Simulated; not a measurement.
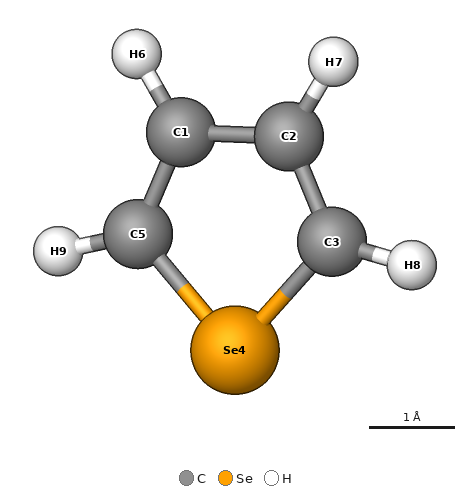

**Figure 1.** The structure as given in the input (ball-and-stick view, seen at a tilt; atoms are numbered from 1 in the order of the input). Bond lengths as drawn: C–C 1.36 to 1.42 Å, C–H 1.08 Å and C–Se 1.85 Å.

Run report: C₄H₄Se, geometry relaxation

System: C₄H₄Se.
Method: HF/STO-3G, RHF.

The geometry comes from this level: PBE0-D4/def2-TZVP. Figures and captions count atoms from 1; the log counts them from 0 in places.

## Input
```yaml
crystal:
  periodic: [false, false, false]
  atoms:
    - {symbol: C, position_ang: [0.161870, 0.966320, 0.120230]}
    - {symbol: C, position_ang: [0.964250, -0.189170, -0.094240]}
    - {symbol: C, position_ang: [0.270910, -1.350970, -0.203380]}
    - {symbol: Se, position_ang: [-1.550740, -1.070180, -0.035800]}
    - {symbol: C, position_ang: [-1.173010, 0.728430, 0.182560]}
    - {symbol: H, position_ang: [0.580520, 1.959720, 0.225910]}
    - {symbol: H, position_ang: [2.044320, -0.148290, -0.165330]}
    - {symbol: H, position_ang: [0.666130, -2.341940, -0.366510]}
    - {symbol: H, position_ang: [-1.964260, 1.446100, 0.336540]}
basis:
  gaussian:
    orbitals: STO-3G
hamiltonian:
  xc: hf
relax:
  f_tol: 0.002
output: {orbitals: {seedname: orbitals}}
```

Launched with:
```bash
dft run input.yaml --threads 1 --pin off --max-ram 3480MiB --events-out events.jsonl --progress --plain --runs-dir runs
```

## What the program printed
```
The last accepted step is kept in runs//last_step.txt (removed where the run ends without a failure and the disk answers)
Functional definition: HF
  name "HF"
  exchange = exact_x
  correlation = 0
564 factors; integrals over basis functions are off by at most 1.3e-5 eV
mean field evaluation 1: about -68720.2054 eV, gradient 1.5e1 eV
mean field evaluation 2: about -68720.3164 eV, gradient 1.5e1 eV
mean field evaluation 4: about -68721.3090 eV, gradient 1.7e0 eV
mean field evaluation 8: about -68721.3223 eV, gradient 1.0e-2 eV
mean field -68721.32228180 eV, -2525.4620128710 hartree, gradient 1.7e-5 eV, S^2 0.000000; 0 other end points of the search recorded, 0 dependent functions left out
the calculation of the forces begins
reference -68721.32228180 eV, -2525.4620128710 hartree; 31, 31 occupied and 11, 11 virtual orbitals, 564 factors
relax step   1: F+E_penalty+E_count = -68721.32228180 eV  Δ(F+E_penalty+E_count) = +0.000e0 eV  max|allowed force component| = 2.512e0 eV/Å  Δτ_max = 0.0000 Å  (29 SCF iters, accepted)
these checks for a lower state are left out or cut short: starts, cluster_reference, orbital_swaps, neighbouring_geometries, increment
564 factors; integrals over basis functions are off by at most 1.4e-5 eV
mean field -68721.39096088 eV, -2525.4645367807 hartree, gradient 5.3e-5 eV, S^2 0.000000; 0 other end points of the search recorded, 0 dependent functions left out
the calculation of the forces begins
reference -68721.39096088 eV, -2525.4645367807 hartree; 31, 31 occupied and 11, 11 virtual orbitals, 564 factors
relax step   2: F+E_penalty+E_count = -68721.39096088 eV  Δ(F+E_penalty+E_count) = -6.868e-2 eV  max|allowed force component| = 8.232e-1 eV/Å  Δτ_max = 0.0200 Å  (23 SCF iters, accepted)
these checks for a lower state are left out or cut short: starts, cluster_reference, orbital_swaps, neighbouring_geometries, increment
564 factors; integrals over basis functions are off by at most 1.5e-5 eV
mean field evaluation 16: about -68721.2979 eV, gradient 7.5e-1 eV
mean field -68721.39935963 eV, -2525.4648454291 hartree, gradient 5.5e-5 eV, S^2 0.000000; 0 other end points of the search recorded, 0 dependent functions left out
the calculation of the forces begins
reference -68721.39935963 eV, -2525.4648454291 hartree; 31, 31 occupied and 11, 11 virtual orbitals, 564 factors
relax step   3: F+E_penalty+E_count = -68721.39935963 eV  Δ(F+E_penalty+E_count) = -8.399e-3 eV  max|allowed force component| = 6.837e-2 eV/Å  Δτ_max = 0.0100 Å  (24 SCF iters, accepted)
these checks for a lower state are left out or cut short: starts, cluster_reference, orbital_swaps, neighbouring_geometries, increment
564 factors; integrals over basis functions are off by at most 1.5e-5 eV
mean field -68721.39966991 eV, -2525.4648568316 hartree, gradient 5.5e-5 eV, S^2 0.000000; 0 other end points of the search recorded, 0 dependent functions left out
the calculation of the forces begins
reference -68721.39966991 eV, -2525.4648568316 hartree; 31, 31 occupied and 11, 11 virtual orbitals, 564 factors
relax step   4: F+E_penalty+E_count = -68721.39966991 eV  Δ(F+E_penalty+E_count) = -3.103e-4 eV  max|allowed force component| = 5.513e-2 eV/Å  Δτ_max = 0.0040 Å  (24 SCF iters, accepted)
these checks for a lower state are left out or cut short: starts, cluster_reference, orbital_swaps, neighbouring_geometries, increment
564 factors; integrals over basis functions are off by at most 1.5e-5 eV
mean field -68721.39979443 eV, -2525.4648614075 hartree, gradient 5.5e-5 eV, S^2 0.000000; 0 other end points of the search recorded, 0 dependent functions left out
the calculation of the forces begins
reference -68721.39979443 eV, -2525.4648614075 hartree; 31, 31 occupied and 11, 11 virtual orbitals, 564 factors
relax step   5: F+E_penalty+E_count = -68721.39979443 eV  Δ(F+E_penalty+E_count) = -1.245e-4 eV  max|allowed force component| = 8.261e-3 eV/Å  Δτ_max = 0.0017 Å  (24 SCF iters, accepted)
these checks for a lower state are left out or cut short: starts, cluster_reference, orbital_swaps, neighbouring_geometries, increment
564 factors; integrals over basis functions are off by at most 1.5e-5 eV
mean field evaluation 32: about -68721.3017 eV, gradient 5.6e-5 eV
mean field -68721.39980196 eV, -2525.4648616841 hartree, gradient 5.5e-5 eV, S^2 0.000000; 0 other end points of the search recorded, 0 dependent functions left out
the calculation of the forces begins
reference -68721.39980196 eV, -2525.4648616841 hartree; 31, 31 occupied and 11, 11 virtual orbitals, 564 factors
relax step   6: F+E_penalty+E_count = -68721.39980196 eV  Δ(F+E_penalty+E_count) = -7.527e-6 eV  max|allowed force component| = 8.901e-3 eV/Å  Δτ_max = 0.0010 Å  (25 SCF iters, accepted)
these checks for a lower state are left out or cut short: starts, cluster_reference, orbital_swaps, neighbouring_geometries, increment
564 factors; integrals over basis functions are off by at most 1.5e-5 eV
mean field -68721.39980653 eV, -2525.4648618523 hartree, gradient 5.5e-5 eV, S^2 0.000000; 0 other end points of the search recorded, 0 dependent functions left out
the calculation of the forces begins
reference -68721.39980653 eV, -2525.4648618523 hartree; 31, 31 occupied and 11, 11 virtual orbitals, 564 factors
relax step   7: F+E_penalty+E_count = -68721.39980653 eV  Δ(F+E_penalty+E_count) = -4.577e-6 eV  max|allowed force component| = 2.973e-4 eV/Å  Δτ_max = 0.0005 Å  (24 SCF iters, accepted)
```

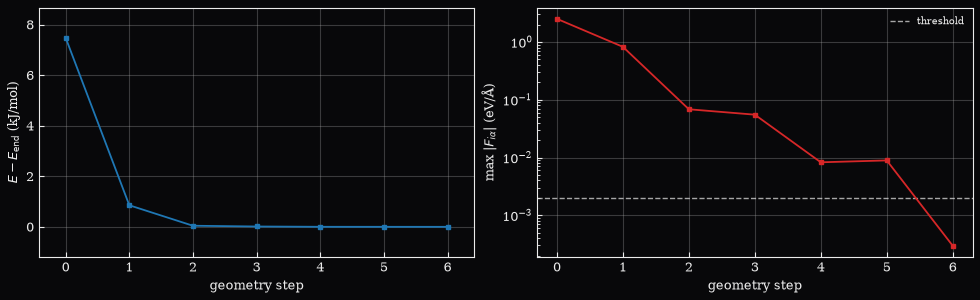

**Figure 2.** Progress of the relaxation, step by step (the first geometry is step 0 here and step 1 in the log).

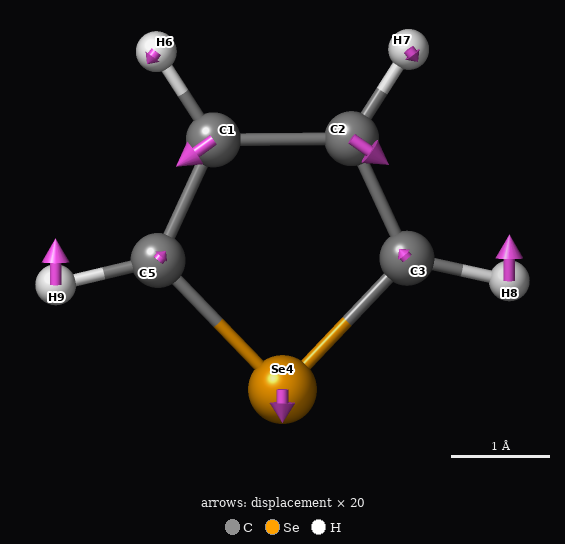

**Figure 3.** The starting structure with the displacements as pink arrows, magnified 20 times (ball-and-stick view, seen on its broad side). The two geometries are laid on each other by the best rigid fit. The largest moves after the best rigid fit, 0.024 Å, are those of C1, C2, H8 and H9. By element the largest moves are H 0.024 Å, C 0.024 Å, Se 0.017 Å. Among the contacts that change: C1–C2 1.423 → 1.462 Å, C1–C5 1.357 → 1.331 Å, C3–Se4 1.851 → 1.864 Å. Over 6 geometry steps the energy falls by 7.48 kJ/mol. Largest force component: 2.5 eV/Å at the start, 0.0003 eV/Å at the end. (Atoms are counted from 1 in the order of the input.)

```
564 factors; integrals over basis functions are off by at most 1.5e-5 eV
mean field -68721.39980653 eV, -2525.4648618523 hartree, gradient 5.5e-5 eV, S^2 0.000000; 1 other end points of the search recorded, 0 dependent functions left out
the calculation of the forces begins
reference -68721.39980653 eV, -2525.4648618523 hartree; 31, 31 occupied and 11, 11 virtual orbitals, 564 factors
Total energy: -68721.39980653 eV, -2525.4648618523 hartree
Atom 0 at     0.139757     0.974235     0.122862 Å, force     0.000160     0.000246     0.000122 eV/Å
Atom 1 at     0.963884    -0.212593    -0.097406 Å, force     0.000297     0.000057    -0.000034 eV/Å
Atom 2 at     0.272589    -1.344937    -0.202682 Å, force    -0.000217     0.000113     0.000061 eV/Å
Atom 3 at    -1.564949    -1.079982    -0.036136 Å, force     0.000086     0.000053     0.000036 eV/Å
Atom 4 at    -1.166756     0.727870     0.182032 Å, force     0.000033    -0.000243    -0.000061 eV/Å
Atom 5 at     0.572543     1.959940     0.226506 Å, force    -0.000037    -0.000033    -0.000013 eV/Å
Atom 6 at     2.041710    -0.155813    -0.166164 Å, force    -0.000047    -0.000019    -0.000021 eV/Å
Atom 7 at     0.685875    -2.328474    -0.366066 Å, force    -0.000014    -0.000267    -0.000072 eV/Å
Atom 8 at    -1.944662     1.459773     0.337033 Å, force    -0.000262     0.000093    -0.000019 eV/Å
Dipole moment:     0.097620     0.067368     0.002257 e Å
```

## Trajectory as extended XYZ (Å, eV, eV/Å), 7 frames, from step=1 to step=7
```
9
Properties=species:S:1:pos:R:3:forces:R:3 step=1 energy=-68721.32228
C     0.1619    0.9663    0.1202   -2.2547   1.1586   0.3179
C     0.9643   -0.1892   -0.0942    0.2931  -2.5124  -0.3631
C     0.2709   -1.3510   -0.2034    0.5993   1.3649   0.1434
Se   -1.5507   -1.0702   -0.0358   -0.3671  -0.2532  -0.0084
C    -1.1730    0.7284    0.1826    1.4918   0.0783  -0.0953
H     0.5805    1.9597    0.2259    0.0382  -0.1027  -0.0167
H     2.0443   -0.1483   -0.1653   -0.0829   0.0718   0.0156
H     0.6661   -2.3419   -0.3665    0.1467   0.0892   0.0017
H    -1.9643    1.4461    0.3365    0.1355   0.1054   0.0048
9
Properties=species:S:1:pos:R:3:forces:R:3 step=2 energy=-68721.39096
C     0.1477    0.9698    0.1217   -0.6787   0.5394   0.1220
C     0.9625   -0.2036   -0.0961    0.2673  -0.8232  -0.1315
C     0.2710   -1.3423   -0.2022    0.1687   0.2141   0.0174
Se   -1.5596   -1.0763   -0.0360   -0.1598  -0.1102  -0.0038
C    -1.1649    0.7254    0.1816    0.2604   0.0818  -0.0073
H     0.5683    1.9606    0.2269    0.0627  -0.0290  -0.0084
H     2.0408   -0.1599   -0.1667   -0.0051   0.0687   0.0097
H     0.6798   -2.3273   -0.3655    0.0514   0.0161  -0.0015
H    -1.9457    1.4537    0.3363    0.0332   0.0423   0.0033
9
Properties=species:S:1:pos:R:3:forces:R:3 step=3 energy=-68721.39936
C     0.1392    0.9747    0.1230    0.0075  -0.0294  -0.0055
C     0.9641   -0.2133   -0.0976   -0.0249   0.0173   0.0053
C     0.2735   -1.3462   -0.2029   -0.0153   0.0684   0.0097
Se   -1.5637   -1.0791   -0.0361   -0.0465  -0.0321  -0.0008
C    -1.1676    0.7291    0.1823    0.0587  -0.0383  -0.0094
H     0.5671    1.9623    0.2272    0.0409  -0.0052  -0.0035
H     2.0420   -0.1617   -0.1670    0.0096   0.0400   0.0047
H     0.6891   -2.3286   -0.3663   -0.0148  -0.0106  -0.0004
H    -1.9436    1.4628    0.3373   -0.0151  -0.0102  -0.0001
9
Properties=species:S:1:pos:R:3:forces:R:3 step=4 energy=-68721.39967
C     0.1402    0.9745    0.1228   -0.0088  -0.0085   0.0018
C     0.9643   -0.2123   -0.0973   -0.0110  -0.0051  -0.0026
C     0.2720   -1.3439   -0.2026    0.0009  -0.0375  -0.0037
Se   -1.5665   -1.0811   -0.0361    0.0551   0.0381   0.0008
C    -1.1660    0.7269    0.1818   -0.0348   0.0139   0.0043
H     0.5709    1.9611    0.2267    0.0075  -0.0049  -0.0015
H     2.0423   -0.1578   -0.1664   -0.0019   0.0088   0.0014
H     0.6860   -2.3271   -0.3659   -0.0019  -0.0047  -0.0005
H    -1.9433    1.4594    0.3370   -0.0051  -0.0001  -0.0002
9
Properties=species:S:1:pos:R:3:forces:R:3 step=5 energy=-68721.39979
C     0.1399    0.9742    0.1230   -0.0058   0.0079  -0.0017
C     0.9639   -0.2125   -0.0975    0.0052  -0.0083   0.0019
C     0.2725   -1.3447   -0.2026    0.0024  -0.0067  -0.0027
Se   -1.5651   -1.0801   -0.0361    0.0039   0.0027   0.0004
C    -1.1666    0.7277    0.1820   -0.0056   0.0047   0.0015
H     0.5716    1.9604    0.2268    0.0056  -0.0037  -0.0006
H     2.0418   -0.1569   -0.1665   -0.0015   0.0065   0.0009
H     0.6862   -2.3281   -0.3660   -0.0030  -0.0002   0.0001
H    -1.9442    1.4600    0.3369   -0.0012  -0.0028   0.0003
9
Properties=species:S:1:pos:R:3:forces:R:3 step=6 energy=-68721.39980
C     0.1397    0.9743    0.1224   -0.0012   0.0010   0.0087
C     0.9639   -0.2126   -0.0971    0.0008  -0.0012  -0.0089
C     0.2726   -1.3449   -0.2028    0.0024   0.0011   0.0038
Se   -1.5649   -1.0799   -0.0362   -0.0034  -0.0022  -0.0005
C    -1.1668    0.7279    0.1820    0.0021   0.0016  -0.0015
H     0.5723    1.9601    0.2262    0.0015  -0.0008  -0.0009
H     2.0417   -0.1561   -0.1658   -0.0003   0.0018   0.0007
H     0.6860   -2.3284   -0.3662   -0.0014   0.0000   0.0004
H    -1.9445    1.4599    0.3374   -0.0006  -0.0011  -0.0017
9
Properties=species:S:1:pos:R:3:forces:R:3 step=7 energy=-68721.39981
C     0.1398    0.9742    0.1229    0.0002   0.0002   0.0001
C     0.9639   -0.2126   -0.0974    0.0003   0.0001   0.0000
C     0.2726   -1.3449   -0.2027   -0.0002   0.0001   0.0001
Se   -1.5649   -1.0800   -0.0361    0.0001   0.0001   0.0000
C    -1.1668    0.7279    0.1820    0.0000  -0.0002  -0.0001
H     0.5725    1.9599    0.2265    0.0000   0.0000   0.0000
H     2.0417   -0.1558   -0.1662    0.0000   0.0000   0.0000
H     0.6859   -2.3285   -0.3661    0.0000  -0.0003  -0.0001
H    -1.9447    1.4598    0.3370   -0.0003   0.0001   0.0000
```

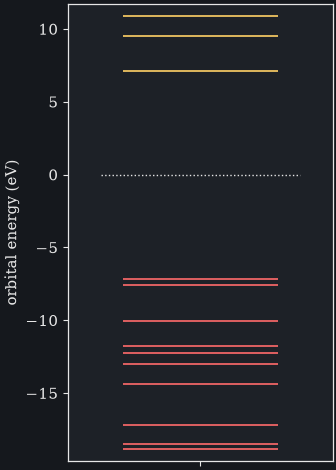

**Figure 4.** Orbital energies near the frontier; the dotted line parts filled from empty levels, and levels within 0.02 eV of each other stand side by side. Highest filled −7.14 eV, lowest empty 7.12 eV, 14.26 eV apart.

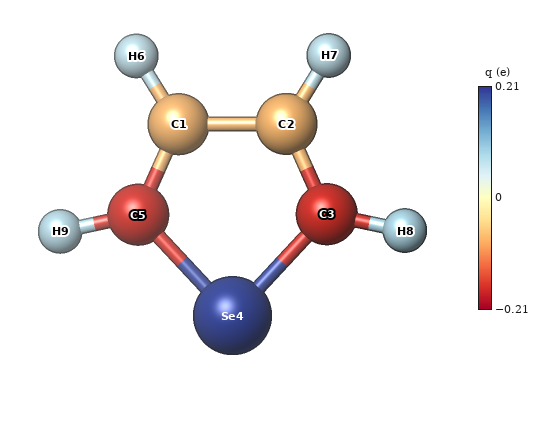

**Figure 5.** Mulliken charges, as the colour of each atom (ball-and-stick view, seen at a tilt; atoms are numbered from 1 in the order of the input). By element: C −0.17 to −0.08, Se +0.20 and H +0.07 to +0.08 e.

## Summary

| quantity | value |
| --- | --- |
| outcome | converged |
| total energy | −2525.464862 hartree |
| basis functions | 42 |
| largest force | 0.000 eV/Å |
| SCF solution under orbital rotations | stable |
| HOMO | −7.14 eV |
| LUMO | 7.12 eV |
| dipole moment | 0.57 D |
| hardware | 1 thread of Arm Neoverse V2, 24 GiB of memory available, shared host |
| wall time | 6.6 s |
| peak memory | 0.096 GiB |
